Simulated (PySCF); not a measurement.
# C₅H₁₃AlO (SMILES CC[C@H](C)[AlH][O]C): what the fields show

| atom | x (Å) | y (Å) | z (Å) |
| --- | --- | --- | --- |
| C | -1.3791 | 0.7239 | 1.2808 |
| C | -1.3402 | 0.9347 | -0.2240 |
| C | -0.7919 | -0.2925 | -0.9712 |
| C | -1.7362 | -1.4970 | -0.8784 |
| Al | 0.9383 | -0.8850 | -0.1031 |
| O | 2.2938 | 0.0353 | 0.0734 |
| C | 3.4584 | 0.7944 | 0.2278 |
| H | -2.1372 | -0.0025 | 1.5610 |
| H | -0.3996 | 0.3417 | 1.6084 |
| H | -1.5794 | 1.6537 | 1.8090 |
| H | -2.3445 | 1.1799 | -0.5852 |
| H | -0.6922 | 1.7897 | -0.4411 |
| H | -0.7298 | -0.0083 | -2.0327 |
| H | -2.7486 | -1.2386 | -1.1923 |
| H | -1.7790 | -1.8830 | 0.1404 |
| H | -1.3737 | -2.3039 | -1.5152 |
| H | 1.0260 | -2.3221 | 0.4307 |
| H | 3.3847 | 1.7162 | -0.3539 |
| H | 3.6011 | 1.0492 | 1.2808 |
| H | 4.3240 | 0.2249 | -0.1182 |

Geometry: GFN2-xTB.

Method: PySCF, PBE0/pcSseg-1, SCF density, gas phase, non-relativistic.

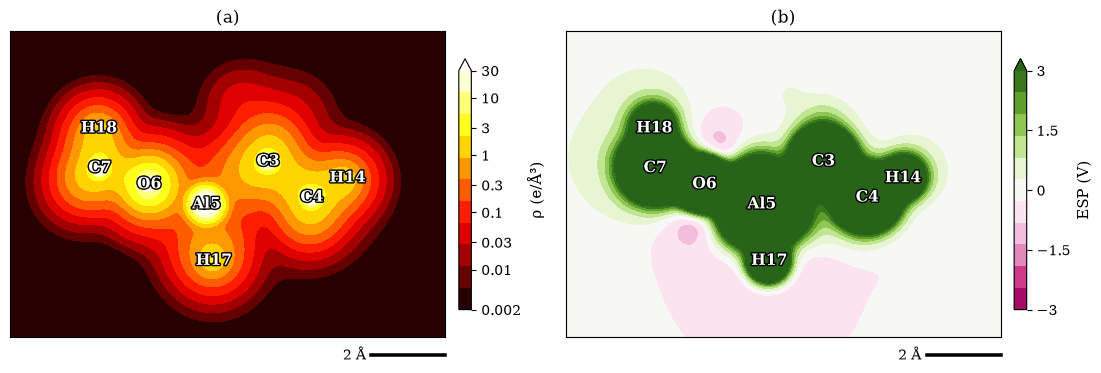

Figure 1. (a) total electron density; (b) molecular electrostatic potential on the plane of atoms O6, Al5 and H17.

**Read the bonding off the picture.**

The plane passes through C, Al, O and H nuclei.
C–O (1.40 Å): the density is about 2 e/Å³ at the midpoint, with its minimum of 1.7 e/Å³ about 0.5 Å from C.
C–C (1.53 Å): ρ at the midpoint is about 1.6 e/Å³.
Al–O (1.65 Å): ρ is about 0.86 e/Å³ halfway.
C–Al (2.02 Å): the density is about 0.67 e/Å³ at the midpoint.
C–H (1.09 Å): ρ is about 2 e/Å³ halfway.
In this plane, outside the dense part of the molecule, the potential is most negative (−1.0 V) near O6.

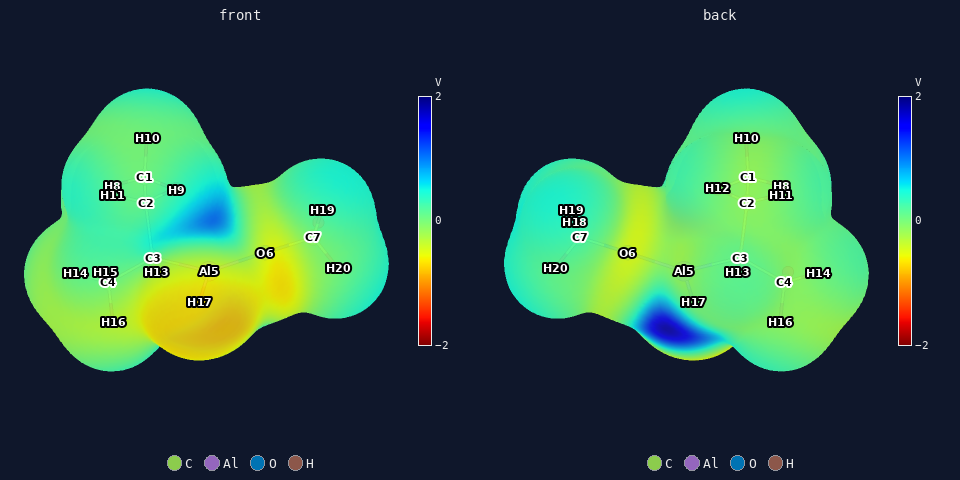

Figure 2. The molecular electrostatic potential painted on the density surface at 0.001 e/bohr³, seen from the front and from behind; red is negative and blue positive.

**Where is the surface potential most negative and most positive?**

The most negative region (about −0.7 V, or −16 kcal/mol for a unit charge) lies over H17, the most positive (about +1.6 V, or +37 kcal/mol for a unit charge) over Al5.

Timing: the PBE0/pcSseg-1 NMR shielding run behind this (20 atoms in its input) took 37 s (wall time) on one thread of Intel Xeon 6975P-C, with a peak memory of 0.85 GiB. The host was shared with other jobs.
